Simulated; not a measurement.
# Simulated STM of Au(100)-(3x1)-Cl, hollow site

What would an STM show on Au(100)-(3x1)-Cl, hollow site at several biases?

Program: an electronic-structure code. Level of theory: plane-wave DFT, PBEsol, built-in PAW, in the first sound run; inputs show where later runs differ. Results are calculated unless marked as measured.

## (1) Starting point

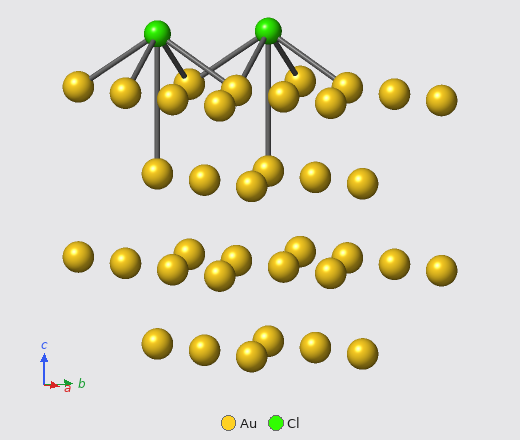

Start, viewed from the side, with the c axis up; gold yellow, chlorine green. 1×2×1 cells are drawn. Bonds to atoms that aren't drawn are left out. Some periodic images of atoms are drawn too.

The cell holds 13 atoms: 12 Au and 1 Cl. Cell: a = 8.655 Å, b = 2.885 Å, c = 24.435 Å, α = 90.0°, β = 90.0°, γ = 90.0°. Vacuum lies along c.

## (2) Relaxing the slab

The structure is relaxed first, because levels and dipoles at a surface follow the positions of the outer atoms.

Input file input.yaml:

```yaml
crystal:
  lattice:
    - [8.6549870017, 0.0, 0.0]
    - [0.0, 2.8849956672, 0.0]
    - [0.0, 0.0, 24.4350574132]
  atoms:
    - { symbol: Au, position: [0.16666667, 0.5, 0.3478608565] }
    - { symbol: Au, position: [0.5, 0.5, 0.3478608565] }
    - { symbol: Au, position: [0.83333333, 0.5, 0.3478608565] }
    - { symbol: Au, position: [0.0, 0.0, 0.431347462] }
    - { symbol: Au, position: [0.33333333, 0.0, 0.431347462] }
    - { symbol: Au, position: [0.66666667, 0.0, 0.431347462] }
    - { symbol: Au, position: [0.16666667, 0.5, 0.5148340676] }
    - { symbol: Au, position: [0.5, 0.5, 0.5148340676] }
    - { symbol: Au, position: [0.83333333, 0.5, 0.5148340676] }
    - { symbol: Au, position: [0.0, 0.0, 0.5983206732] }
    - { symbol: Au, position: [0.33333333, 0.0, 0.5983206732] }
    - { symbol: Au, position: [0.66666667, 0.0, 0.5983206732] }
    - { symbol: Cl, position: [0.1666666667, 0.5, 0.6521391435] }
kpoints:
  mp_grid: { grid: [4, 10, 1] }
hamiltonian:
  xc: pbesol
scf:
  occupations: { method: fermi_dirac, width: 0.1 }
  convergence: { dr2_threshold: 1.0e-08 }
efield:
  axis: 3
  dipole_correction: true
  ramp_position: 0.97
  ramp_width: 0.06
relax:
  f_tol: 0.015
  max_steps: 90
  constraints: [{ sites: [0, 1, 2, 3, 4, 5] }]
output:
  write_potential: true
  write_density: true
  volumetric_format: npy
```

Run with:

```
> dft run input.yaml --threads 4 --pin off --max-ram 6144MiB --backend cpu --events-out ev --progress --plain --runs-dir out
```

Numbers of over 12 decimals in the logs are rounded to 6 here.

What it wrote:

```text
Engine: dft, aarch64-unknown-linux-gnu
Pseudopotentials: kind: paw
Pseudopotential: Au, paw, valence charge 19, recommended cutoff 420 eV (normal), Au.paw
Pseudopotential: Cl, paw, valence charge 7, recommended cutoff 420 eV (normal), Cl.paw
Functional definition: PBEsol
  exchange = pbesol_x
  correlation = pbesol_c
Crystal: 13 atoms, lattice volume = 610.134 Å³
Basis set: ecut = 420 eV, 11949 PW (Γ), exchange–correlation on 120×40×360 points (8 copies of the dense FFT grid, shifted against one another)
Bands: 141, of which v1, the nominal top of the filled ones, is band 118 counted from 1 (117 counted from 0)
Symmetry: 4 space group operations
Space group: Pmm2 (ITA 25), of the structure as read, at distance tolerance 8.5e-5 Å
k-points: 18 of 40
Non-local potential: Au, projectors of the file, l = 0: 3, l = 1: 2, l = 2: 2, l = 3: 1
Non-local potential: Cl, projectors of the file, l = 0: 2, l = 1: 2, l = 2: 2
PAW form: soft (Blöchl's): semilocal exchange-correlation on the pseudo side does not see the compensation charge
PAW frozen core: Au, regenerated for the run's functional, and the local potential with it (the file was generated under x = pbe(κ = 0.804, μ = 0.219515), c = pbe(β = 0.066725))
PAW frozen core: Cl, regenerated for the run's functional, and the local potential with it (the file was generated under x = pbe(κ = 0.804, μ = 0.219515), c = pbe(β = 0.066725))
PAW one-centre angular grid: Au, 590 points (default); XC on 64 Gauss nodes
PAW one-centre angular grid: Cl, 110 points (default); XC on 64 Gauss nodes
Initial density: superposition of atomic densities (neutral atoms: chi_scale 0, normalization atom), corrected by the library's trained network
Initial wavefunctions: pseudopotential atomic-orbital guess
Functional: x = pbesol(κ = 0.804, μ = 0.123457), c = pbesol(β = 0.046)
SCF iter   1: F=—  HF=-157142.162845 eV  |F-HF|=—  |Δ(HF+E_count)|=         —  Δρ=5.49e-3  dr2=2.53e0  ethr=1.77e-3  p=-0.042 e·Å  D=-1.23e-2 V/Å  ΔV_dip=0.30 eV  dr2_dipole=1.14e0  V_vac-E_F(+/−)=5.01/4.71 eV  ⟨swp⟩=8.1  Hψ=11374  notcnv=0  defer=121
efield: sawtooth ramp at fractional position 0.9700 (set: `efield.ramp_position`, or a place that a band, a saddle search or an elastic batch's reference lends), width 0.0600; the density the first Hamiltonian is built on has a dipole p = -0.042 e·Å; the dipole correction subtracts the counter field D = -1.23e-2 V/Å, which shifts the + side's vacuum level by +0.30 eV against the − side's; the planar-averaged density in the ramp window peaks in size at 8.5e-6 e/Å³
preconditioner: auto → LDOS  [metal: Δε(μ)=0.014 eV  Ē_g=9.030 eV  σ=0.100 eV  W_gap=0.03  n_scr=122 (ndim 8)  ℏωp=17.7 eV  f_vac=0.595  D(μ)=4.83/eV (n_scr^D=22)  β→1.0]
SCF iter   2: F=—  HF=-157142.052379 eV  |F-HF|=—  |Δ(HF+E_count)|=   1.10e-1  Δρ=3.24e-3  dr2=7.70e-2  ethr=1.08e-3  p=0.030 e·Å  D=8.96e-3 V/Å  ΔV_dip=-0.22 eV  dr2_dipole=3.92e-4  V_vac-E_F(+/−)=5.02/5.24 eV  ⟨swp⟩=2.2  Hψ=3114  notcnv=0  defer=217
SCF iter   3: F=—  HF=-157142.046144 eV  |F-HF|=—  |Δ(HF+E_count)|=   6.24e-3  Δρ=2.28e-3  dr2=4.22e-2  ethr=3.28e-5  p=0.011 e·Å  D=3.30e-3 V/Å  ΔV_dip=-0.08 eV  dr2_dipole=2.98e-3  V_vac-E_F(+/−)=5.04/5.12 eV  ⟨swp⟩=3.3  Hψ=5524  notcnv=0  defer=217
SCF iter   4: F=—  HF=-157142.035083 eV  |F-HF|=—  |Δ(HF+E_count)|=   1.11e-2  Δρ=4.13e-4  dr2=1.40e-3  ethr=1.80e-5  p=0.025 e·Å  D=7.32e-3 V/Å  ΔV_dip=-0.18 eV  dr2_dipole=5.13e-7  V_vac-E_F(+/−)=5.02/5.20 eV  ⟨swp⟩=2.0  Hψ=3939  notcnv=0  defer=209
SCF iter   5: F=—  HF=-157142.034790 eV  |F-HF|=—  |Δ(HF+E_count)|=   2.93e-4  Δρ=5.99e-5  dr2=3.40e-5  ethr=5.95e-7  p=0.024 e·Å  D=7.00e-3 V/Å  ΔV_dip=-0.17 eV  dr2_dipole=7.82e-6  V_vac-E_F(+/−)=5.02/5.19 eV  ⟨swp⟩=2.9  Hψ=4246  notcnv=0  defer=209
SCF iter   6: F=—  HF=-157142.034726 eV  |F-HF|=—  |Δ(HF+E_count)|=   6.45e-5  Δρ=2.30e-5  dr2=4.08e-6  ethr=1.44e-8  p=0.024 e·Å  D=7.15e-3 V/Å  ΔV_dip=-0.17 eV  dr2_dipole=2.83e-7  V_vac-E_F(+/−)=5.02/5.19 eV  ⟨swp⟩=2.4  Hψ=4217  notcnv=0  defer=209
SCF iter   7: F=—  HF=-157142.034896 eV  |F-HF|=—  |Δ(HF+E_count)|=   1.70e-4  Δρ=6.20e-6  dr2=2.88e-7  ethr=1.74e-9  p=0.024 e·Å  D=7.19e-3 V/Å  ΔV_dip=-0.18 eV  dr2_dipole=3.53e-9  V_vac-E_F(+/−)=5.02/5.19 eV  ⟨swp⟩=2.8  Hψ=4695  notcnv=0  defer=209
SCF iter   8: F=—  HF=-157142.034896 eV  |F-HF|=—  |Δ(HF+E_count)|=   4.66e-7  Δρ=2.24e-6  dr2=4.97e-8  ethr=1.23e-10  p=0.024 e·Å  D=7.21e-3 V/Å  ΔV_dip=-0.18 eV  dr2_dipole=7.65e-10  V_vac-E_F(+/−)=5.02/5.19 eV  ⟨swp⟩=2.3  Hψ=3826  notcnv=0  defer=209
SCF iter   9: F=-157142.034896 eV  HF=-157142.034896 eV  |F-HF|=5.14e-8  |Δ(HF+E_count)|=   1.31e-9  Δρ=8.42e-7  dr2=7.31e-9  ethr=4.26e-12  p=0.024 e·Å  D=7.21e-3 V/Å  ΔV_dip=-0.18 eV  dr2_dipole=2.35e-12  V_vac-E_F(+/−)=5.02/5.19 eV  ⟨swp⟩=10.4  Hψ=18165  notcnv=0
SCF 1 converged in 9 iterations: F = -157142.034896 eV  dr2 = 7.31e-9
  greatest PAW one-centre occupation: 1.001 electrons in one spin orbital (limit 2), on the Au atom at site 8 (counted from 0), in its partial waves of l = 0
relax step   1: F+E_penalty+E_count = -157142.03489644 eV  Δ(F+E_penalty+E_count) = +0.000e0 eV  max|allowed force component| = 3.490e0 eV/Å  Δτ_max = 0.0000 Å  (9 SCF iters, accepted)
Initial density: handed on by an earlier stage of this run
Initial wavefunctions: those handed on with the density
iter 1 solved again at ethr=3.00e-4 eV; its pass at ethr=3.10e-3 eV (dr2=7.06e-1 eV) is discarded
SCF iter   1: F=—  HF=-157142.848119 eV  |F-HF|=—  |Δ(HF+E_count)|=         —  Δρ=5.39e-3  dr2=7.21e-1  ethr=3.00e-4  p=0.024 e·Å  D=7.21e-3 V/Å  ΔV_dip=-0.18 eV  dr2_dipole=1.97e-1  V_vac-E_F(+/−)=5.08/5.26 eV  ⟨swp⟩=1.6  Hψ=10135  notcnv=0  defer=181
efield: sawtooth ramp at fractional position 0.9700 (set: `efield.ramp_position`, or a place that a band, a saddle search or an elastic batch's reference lends), width 0.0600; the density the first Hamiltonian is built on has a dipole p = 0.024 e·Å; the dipole correction subtracts the counter field D = 7.21e-3 V/Å, which shifts the + side's vacuum level by -0.18 eV against the − side's; the planar-averaged density in the ramp window peaks in size at 5.2e-6 e/Å³
preconditioner: auto → LDOS  [metal: Δε(μ)=0.081 eV  Ē_g=8.996 eV  σ=0.100 eV  W_gap=0.20  n_scr=122 (ndim 8)  ℏωp=17.7 eV  f_vac=0.592  D(μ)=4.05/eV (n_scr^D=22)  β→1.0]
SCF iter   2: F=—  HF=-157142.829545 eV  |F-HF|=—  |Δ(HF+E_count)|=   1.86e-2  Δρ=4.35e-3  dr2=5.29e-1  ethr=3.00e-4  p=-0.043 e·Å  D=-1.29e-2 V/Å  ΔV_dip=0.31 eV  dr2_dipole=7.75e-2  V_vac-E_F(+/−)=5.49/5.17 eV  ⟨swp⟩=2.7  Hψ=3787  notcnv=0  defer=181
[...]
SCF iter   8: F=-157142.902377 eV  HF=-157142.902377 eV  |F-HF|=8.09e-9  |Δ(HF+E_count)|=   4.90e-8  Δρ=8.96e-7  dr2=7.62e-9  ethr=4.26e-12  p=-0.054 e·Å  D=-1.60e-2 V/Å  ΔV_dip=0.39 eV  dr2_dipole=6.59e-10  V_vac-E_F(+/−)=5.58/5.19 eV  ⟨swp⟩=10.3  Hψ=17979  notcnv=0
SCF 3 converged in 8 iterations: F = -157142.902377 eV  dr2 = 7.62e-9
relax step   3: F+E_penalty+E_count = -157142.90237741 eV  Δ(F+E_penalty+E_count) = -1.396e-1 eV  max|allowed force component| = 2.770e-1 eV/Å  Δτ_max = 0.1368 Å  (8 SCF iters, accepted)
[...]
relax step   4: F+E_penalty+E_count = -157142.92541738 eV  Δ(F+E_penalty+E_count) = -2.304e-2 eV  max|allowed force component| = 1.748e-2 eV/Å  Δτ_max = 0.1098 Å  (8 SCF iters, accepted)
SCF iter   1: F=—  HF=-157142.925733 eV  |F-HF|=—  |Δ(HF+E_count)|=         —  Δρ=3.38e-4  dr2=1.11e-3  ethr=7.21e-6  p=-0.070 e·Å  D=-2.09e-2 V/Å  ΔV_dip=0.51 eV  dr2_dipole=1.38e-4  V_vac-E_F(+/−)=5.69/5.18 eV  ⟨swp⟩=2.9  Hψ=4887  notcnv=0  defer=207
efield: sawtooth ramp at fractional position 0.9700 (set: `efield.ramp_position`, or a place that a band, a saddle search or an elastic batch's reference lends), width 0.0600; the density the first Hamiltonian is built on has a dipole p = -0.070 e·Å; the dipole correction subtracts the counter field D = -2.09e-2 V/Å, which shifts the + side's vacuum level by +0.51 eV against the − side's; the planar-averaged density in the ramp window peaks in size at 3.4e-6 e/Å³
preconditioner: auto → LDOS  [metal: Δε(μ)=0.040 eV  Ē_g=9.015 eV  σ=0.100 eV  W_gap=0.10  n_scr=122 (ndim 8)  ℏωp=17.7 eV  f_vac=0.590  D(μ)=4.82/eV (n_scr^D=22)  β→1.0]
SCF iter   2: F=—  HF=-157142.925690 eV  |F-HF|=—  |Δ(HF+E_count)|=   4.35e-5  Δρ=2.37e-4  dr2=8.92e-4  ethr=4.71e-7  p=-0.072 e·Å  D=-2.15e-2 V/Å  ΔV_dip=0.52 eV  dr2_dipole=8.14e-5  V_vac-E_F(+/−)=5.71/5.18 eV  ⟨swp⟩=2.9  Hψ=4873  notcnv=0  defer=207
SCF iter   3: F=—  HF=-157142.925515 eV  |F-HF|=—  |Δ(HF+E_count)|=   1.75e-4  Δρ=5.56e-5  dr2=2.95e-5  ethr=3.80e-7  p=-0.071 e·Å  D=-2.11e-2 V/Å  ΔV_dip=0.52 eV  dr2_dipole=2.72e-7  V_vac-E_F(+/−)=5.70/5.18 eV  ⟨swp⟩=2.1  Hψ=3799  notcnv=0  defer=207
SCF iter   4: F=—  HF=-157142.925440 eV  |F-HF|=—  |Δ(HF+E_count)|=   7.52e-5  Δρ=1.28e-5  dr2=1.72e-6  ethr=1.25e-8  p=-0.071 e·Å  D=-2.12e-2 V/Å  ΔV_dip=0.52 eV  dr2_dipole=1.19e-8  V_vac-E_F(+/−)=5.70/5.18 eV  ⟨swp⟩=3.0  Hψ=4851  notcnv=0  defer=207
SCF iter   5: F=—  HF=-157142.925564 eV  |F-HF|=—  |Δ(HF+E_count)|=   1.24e-4  Δρ=3.71e-6  dr2=2.00e-7  ethr=7.31e-10  p=-0.071 e·Å  D=-2.12e-2 V/Å  ΔV_dip=0.52 eV  dr2_dipole=1.30e-8  V_vac-E_F(+/−)=5.70/5.18 eV  ⟨swp⟩=2.2  Hψ=3622  notcnv=0  defer=207
SCF iter   6: F=—  HF=-157142.925564 eV  |F-HF|=—  |Δ(HF+E_count)|=   5.70e-8  Δρ=1.14e-6  dr2=2.02e-8  ethr=8.49e-11  p=-0.071 e·Å  D=-2.12e-2 V/Å  ΔV_dip=0.52 eV  dr2_dipole=3.49e-9  V_vac-E_F(+/−)=5.70/5.18 eV  ⟨swp⟩=2.1  Hψ=3682  notcnv=0  defer=207
SCF iter   7: F=-157142.925564 eV  HF=-157142.925564 eV  |F-HF|=8.82e-9  |Δ(HF+E_count)|=   4.79e-8  Δρ=3.58e-7  dr2=1.36e-9  ethr=4.26e-12  p=-0.071 e·Å  D=-2.12e-2 V/Å  ΔV_dip=0.52 eV  dr2_dipole=6.72e-11  V_vac-E_F(+/−)=5.70/5.18 eV  ⟨swp⟩=10.3  Hψ=17374  notcnv=0
SCF 5 converged in 7 iterations: F = -157142.925564 eV  dr2 = 1.36e-9
relax step   5: F+E_penalty+E_count = -157142.92556382 eV  Δ(F+E_penalty+E_count) = -1.464e-4 eV  max|allowed force component| = 1.178e-2 eV/Å  Δτ_max = 0.0130 Å  (7 SCF iters, accepted)
NSCF: frozen V_eff on 18 k-points
the band table was solved once a step of the walk had ended and its energy, with any forces and stress, was formed, with the checks that follow a solve (13635 applications of the Hamiltonian). They found nothing against the state; the energy, forces and stress were not computed again (output.eigenvalues in the input reference)
WARN: The output density's exchange-correlation potential varies sharply where the density is thin. Do not read a vacuum level from v_tot or v_xc, or from such a field of the output density. On a cell that repeats whose density bears no net charge and no dipole along the vacuum's axis use v_es (v_loc + v_h of the components); under efield.dipole_correction with no amplitude use v_es + v_field, which holds any externa [...]
SCF converged after 7 iterations
Free energy (F): -157142.925564 eV
Harris-Foulkes:  -157142.925564 eV  (|F-HF|=8.82e-9)
Internal energy: -157142.773490 eV  (E = F + TS)
E sigma→0 (E₀):  -157142.849527 eV
Entropy (-TS):   -0.152073 eV (-11.698 meV/atom)
Fermi energy:    3.554580 eV
Dipole field:    D = -0.021177 V/Å  (p = -0.071405 e·Å, saw-weighted, corrected)
Work function:   Φ+ = 5.7013 eV   Φ− = 5.1838 eV
Levels:          The Fermi level and band energies are counted from a zero that moves with the ramp; work functions are not
--- Per-component energies (eV) ---
  E_band       = -6331.731281
  E_kinetic    = 7413.306573
  E_local      = -374464.350150  (includes V_loc(G=0)·N_el)
  E_nonlocal   = 964.795864
  E_hartree    = 183764.370995
  E_xc         = -2817.098769
  E_vxc        = -3405.895747  (∫ρ·V_xc dr)
  E_paw        = -115433.326778  (= ΣΔE_a)
  E_vpaw       = -4365.781281  (= ΣTr[D̂ρ^β])
  E_aug_tail   = 0.017217  (compensation charges beyond the density's cutoff)
  E_efield     = 0.000756  (sawtooth field / dipole correction)
  E_vefield    = -2.570662  (∫n·V_field dr)
  E_ewald      = 143425.718623
  E_core_change = 3.792181  (= ΣΔE_core)
  E_smearing   = -0.152073  (= −TS)
  E_closure    = -0.000000  (closes the sum)
  Σ components = -157142.925564   (vs F -157142.925564, Δ=0.00e0)
--- Forces (eV/Å), atoms counted from 1 ---
  atom   1  Au     0.00000000     0.00000000     0.13052896
  atom   2  Au     0.00498352     0.00000000     0.10079448
  atom   3  Au    -0.00498352     0.00000000     0.10079448
  atom   4  Au     0.05835527     0.00000000    -0.17165321
  atom   5  Au    -0.05835527     0.00000000    -0.17165321
  atom   6  Au    -0.00000000     0.00000000    -0.03852192
  atom   7  Au     0.00000000     0.00000000     0.01177835
  atom   8  Au     0.00795220     0.00000000     0.00883849
  atom   9  Au    -0.00795220     0.00000000     0.00883849
  atom  10  Au     0.00365367     0.00000000     0.00879114
  atom  11  Au    -0.00365367     0.00000000     0.00879114
  atom  12  Au     0.00000000     0.00000000     0.00605616
  atom  13  Cl    -0.00000000     0.00000000    -0.00339595
  max |Σ_I F_I| component: 1.26e-5 eV/Å
--- Band table (eV; the first three rows and the last of 18) ---
  k-point 0: bands = [... 114 lower, 1.7304, 1.8037, 1.9143, 1.9720, 3.0771, 3.3655, 3.5127, 4.1566, ... 19 higher]
  k-point 1: bands = [... 114 lower, 1.7541, 1.8491, 2.0678, 2.4650, 2.9018, 3.4759, 3.6982, 4.5877, ... 19 higher]
  k-point 2: bands = [... 114 lower, 1.8474, 1.9764, 2.2948, 2.6819, 3.1481, 4.2570, 4.3292, 5.2771, ... 19 higher]
  k-point 17: bands = [... 114 lower, 3.9127, 3.9811, 4.7581, 4.7753, 4.8754, 5.3855, 5.7258, 5.8455, ... 19 higher]
--- Relaxed structure (5 steps of the walk, 5 accepted, 0 SCFs on fresh bases) ---
  F+E_penalty+E_count = -157142.92556382 eV   max|allowed force component| = 1.178e-2 eV/Å
  atoms:
    - { symbol: Au, position: [0.166667, 0.5, 0.347861] }
    - { symbol: Au, position: [0.500000, 0.5, 0.347861] }
    - { symbol: Au, position: [0.833333, 0.5, 0.347861] }
    - { symbol: Au, position: [1.6666666615193184e-9, 0.0, 0.431347462] }
    - { symbol: Au, position: [0.333333, 0.0, 0.431347462] }
    - { symbol: Au, position: [0.666667, 0.0, 0.431347462] }
    - { symbol: Au, position: [0.166667, 0.5, 0.515629] }
    - { symbol: Au, position: [0.496898, 0.5, 0.514489] }
    - { symbol: Au, position: [0.836435, 0.5, 0.514489] }
    - { symbol: Au, position: [-0.013757, 0.0, 0.598835] }
    - { symbol: Au, position: [0.347090, 0.0, 0.598835] }
    - { symbol: Au, position: [0.666667, 0.0, 0.595990] }
    - { symbol: Cl, position: [0.166667, 0.5, 0.669613] }
```

Run time: 2.9 min. Hardware: 4 threads of Arm Neoverse V2, shared host; peak memory 2.3 GiB.

This run has no spin polarisation although its electron count is odd.

Relaxation path:

```
step  energy less that of the first step (eV)  largest force component (eV/Å)
   1                                   0.0000                          3.4905
   2                                  -0.7279                          0.7477
   3                                  -0.8675                          0.2770
   4                                  -0.8905                          0.0175
   5                                  -0.8907                          0.0118
```

Forces are held to the 4 operations that the run works with; a distortion that breaks them can't arise in this run.

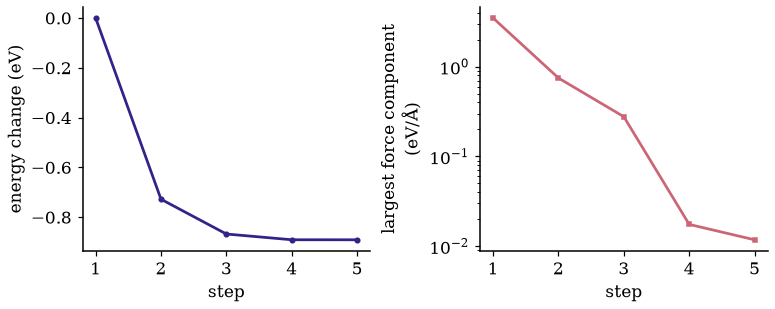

Energy and largest force along the relaxation.

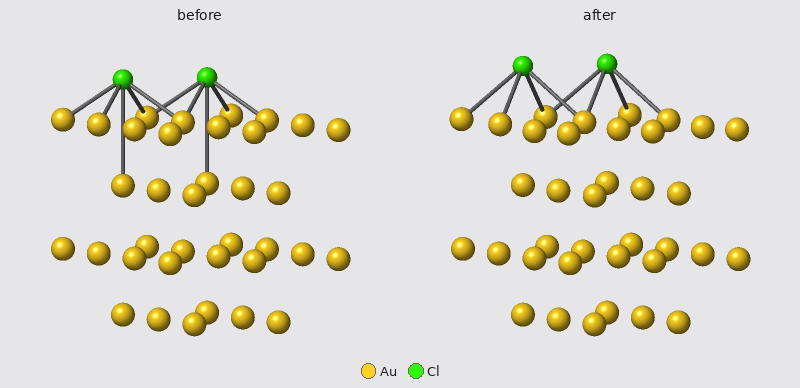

The structure before and after the relaxation, drawn at the same scale. Bonds to atoms that aren't drawn are left out.

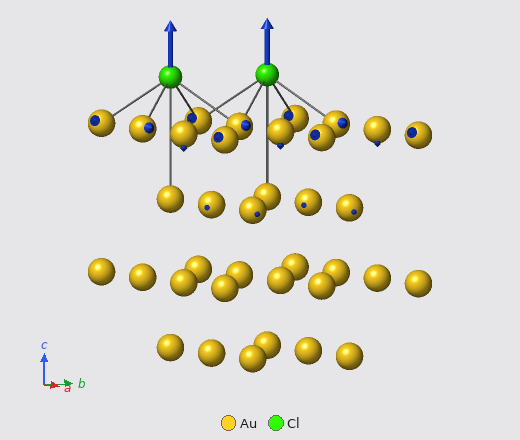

Displacements in the relaxation, exaggerated; the longest in the cell stands for 0.43 Å. Bonds to atoms that aren't drawn are left out. 1×2×1 cells are drawn. Some periodic images of atoms are drawn too.

The atoms that moved most (Å):

```
atom      dx     dy      dz  length
Cl13   0.000  0.000   0.427   0.427
Au11   0.119  0.000   0.013   0.120
Au10  -0.119  0.000   0.013   0.120
Au12   0.000  0.000  -0.057   0.057
 Au9   0.027  0.000  -0.008   0.028
 Au8  -0.027  0.000  -0.008   0.028
 Au7   0.000  0.000   0.019   0.019
```

The relaxed structure:

```cif
data_structure
_symmetry_space_group_name_H-M 'P 1'
_symmetry_Int_Tables_number 1
_cell_length_a 8.6550
_cell_length_b 2.8850
_cell_length_c 24.4351
_cell_angle_alpha 90.000
_cell_angle_beta 90.000
_cell_angle_gamma 90.000
_cell_volume 610.13
loop_
_atom_site_label
_atom_site_type_symbol
_atom_site_fract_x
_atom_site_fract_y
_atom_site_fract_z
_atom_site_occupancy
Au1 Au 0.16667 0.50000 0.34786 1
Au2 Au 0.50000 0.50000 0.34786 1
Au3 Au 0.83333 0.50000 0.34786 1
Au4 Au 0.00000 0.00000 0.43135 1
Au5 Au 0.33333 0.00000 0.43135 1
Au6 Au 0.66667 0.00000 0.43135 1
Au7 Au 0.16667 0.50000 0.51563 1
Au8 Au 0.49690 0.50000 0.51449 1
Au9 Au 0.83644 0.50000 0.51449 1
Au10 Au 0.98624 0.00000 0.59884 1
Au11 Au 0.34709 0.00000 0.59884 1
Au12 Au 0.66667 0.00000 0.59599 1
Cl13 Cl 0.16667 0.50000 0.66961 1
```

This step gave:

```
energy at zero smearing        : -157142.8495 eV
work function, upper face      : 5.701 eV
work function, lower face      : 5.184 eV
dipole along the normal        : -0.07141 e·Å
step between the vacuum levels : 0.5175 eV
```

The relaxation took 5 steps and lowered the energy by 0.89 eV; the largest force on the free atoms ends at 0.012 eV/Å.

The work function of the upper face is 5.70 eV.

(Part 1 of 3 ends here.)

[Logs are printed without paths, hosts, clocks, repeated set-up lines and the standing remarks that a program may print on its own settings, such as how far it seeks lower states.]

[Hosts, paths, dates, database ids (printed as entryN), source tags and the programs' standing remarks are cut or masked in the printed files.]
